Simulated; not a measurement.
A series of calculations on BH₃ClF

Part 1: Relaxation

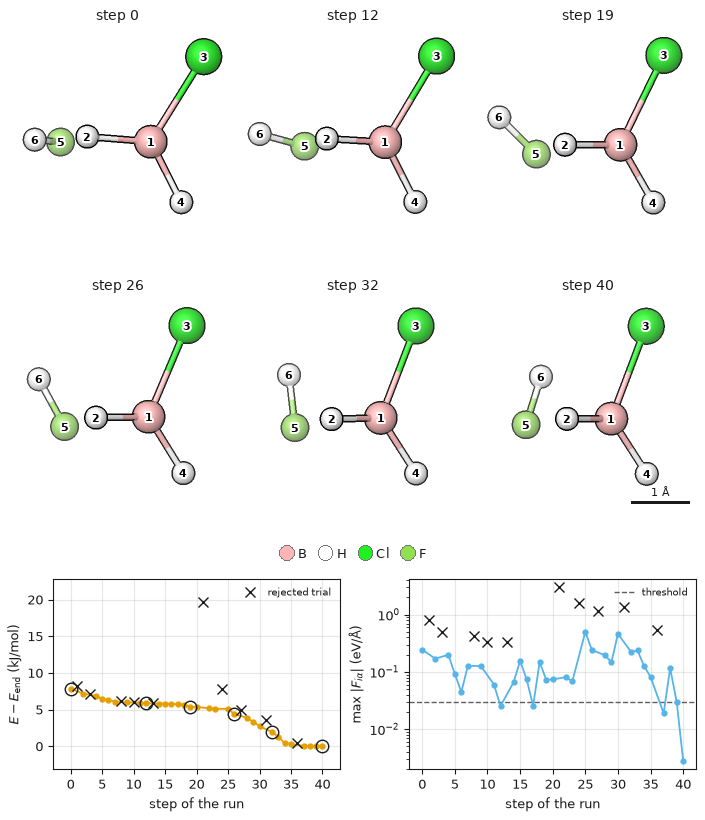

Frames of a relaxation of BH3ClF, marked on the history of the run. A ball-and-stick model, seen at a tilt.

The run was meant to prepare an end point of a later path (reaction) calculation, from a guessed geometry; whether the relaxed structure still is that end point isn't judged here.

The calculation used RKS B3LYP/def2-SVP. (no spin polarisation; force threshold 0.03 eV/Å; at most 50 steps)

Describe the path.

Answer. The energy falls by 7.87 kJ/mol in 30 accepted moves (40 points after the start). The largest force component goes from 0.25 to 0.0028 eV/Å. The line search rejected the trial steps at points 1, 3, 8, 10, 13, 21, 24, 27 and more of the run, counted from 0. The forces were under the threshold at step 12 (counted from 0), but the run went on from there. The atom that moves furthest after the best rigid fit is H6 (1.07 Å). By element the largest moves are H 1.07 Å, Cl 0.57 Å, F 0.56 Å, B 0.21 Å. Some distances before and after: B1–F5 2.518 → 2.119 Å, B1–Cl3 1.748 → 1.797 Å, F5–H6 0.926 → 0.936 Å. Among the angles between lasting bonds that change: Cl3–B1–H4 119.4° → 116.7°. The run took 76 s on 1 thread of Arm Neoverse V1, on a shared host, peak memory 0.12 GiB. From step 0 to 12: H6 moves most (0.30 Å), energy −2.01 kJ/mol. From step 12 to 19: H6 moves most (0.33 Å), energy −0.48 kJ/mol. From step 19 to 26: H6 moves most (0.21 Å), energy −0.98 kJ/mol. From step 26 to 32: H6 moves most (0.25 Å), energy −2.47 kJ/mol. From step 32 to 40: H6 moves most (0.26 Å), energy −1.94 kJ/mol.

```csv
step,"E − E(0), kJ/mol","largest force component, eV/Å",note
0,0.00,0.2458,
1,0.35,0.8036,rejected
2,-0.68,0.1706,
3,-0.67,0.4884,rejected
4,-0.99,0.1992,
5,-1.38,0.0928,
6,-1.54,0.0446,
7,-1.79,0.1283,
8,-1.66,0.4271,rejected
9,-1.85,0.1262,
10,-1.79,0.3387,rejected
12,-2.01,0.0254,
13,-1.95,0.3350,rejected
15,-2.04,0.1565,
16,-2.07,0.0746,
18,-2.17,0.1489,
19,-2.49,0.0733,
21,11.83,2.9880,rejected
23,-2.74,0.0683,
24,-0.01,1.6218,rejected
26,-3.47,0.2418,
27,-2.90,1.1619,rejected
29,-4.51,0.1475,
31,-4.25,1.3438,rejected
32,-5.93,0.2238,
34,-7.43,0.1271,
35,-7.56,0.0819,
37,-7.81,0.0190,
38,-7.84,0.1159,
40,-7.87,0.0028,
```

Part 2: Relaxation

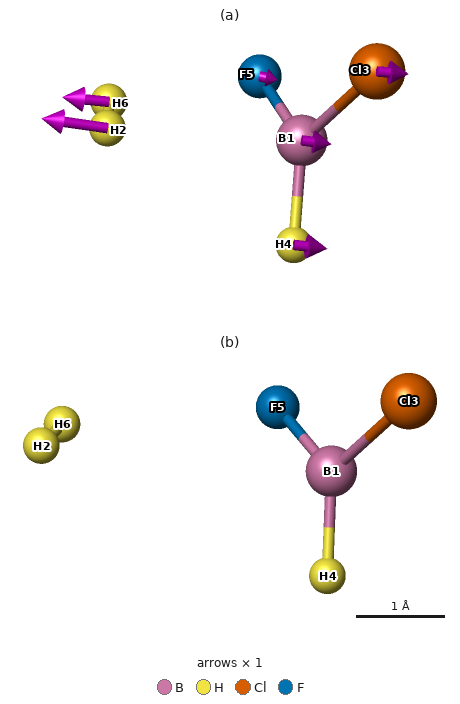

The structure of BH3ClF before (top) and after (bottom) a relaxation, at one scale. The purple arrows give the displacements, at their true length.

A ball-and-stick model, seen from a free direction.

The run was meant to prepare an end point of a later path (reaction) calculation, from a guessed geometry; whether the relaxed structure still is that end point isn't judged here.

Level of theory: RKS B3LYP/def2-SVP. Set-up: no spin polarisation; force threshold 0.03 eV/Å; at most 50 steps.

**Describe what moved and what it gained.**

H2 moves most after the best rigid fit: 0.77 Å. By element the largest moves are H 0.77 Å, Cl 0.37 Å, B 0.35 Å, F 0.21 Å. Near-neighbour distances that change, for instance: H2–H6 0.717 → 0.760 Å, B1–F5 1.319 → 1.315 Å. After 15 accepted moves (23 points after the start) the energy has fallen by 0.184 eV. Largest force component: 1.8 eV/Å at the start, 0.0034 eV/Å at the end. The line search rejected the trial steps at points 3, 8, 10, 11, 16, 17, 18, 20 of the run, counted from 0. The forces were under the threshold at step 12 (counted from 0), but the run went on from there.

Part 3: Path

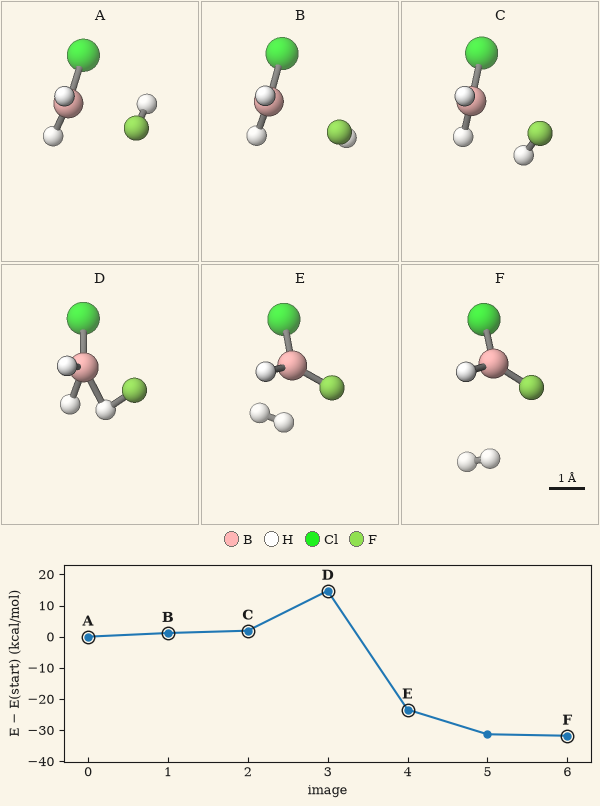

NEB run on BH$_{3}$ClF. Images are numbered from 0 (start) to 6 (end). Frames A to F are images 0, 1, 2, 3, 4, 6. The picture is a ball-and-stick view, seen at a tilt.

Computed with RKS B3LYP/def2-SVP. Run with 5 movable images; climbing image; force threshold 0.03 eV/Å; iteration limit 60; starting path through a guess of the saddle point.

Question: Read off the barrier and say what moves.

Answer: Breaking: B–H (1.20 → 3.50 Å), F–H (0.94 → 2.79 Å). Forming: B–F (2.12 → 1.32 Å), H–H (2.90 → 0.76 Å). The energy climbs by 14.7 kcal/mol to image 3 and then falls by 46.5 kcal/mol, so the end point sits at −31.8 kcal/mol. The band converged in 34 iterations, with a climbing image at the top.

Cost: 4.2 min on 1 thread of Arm Neoverse V1 (shared host), peak memory 0.12 GiB.
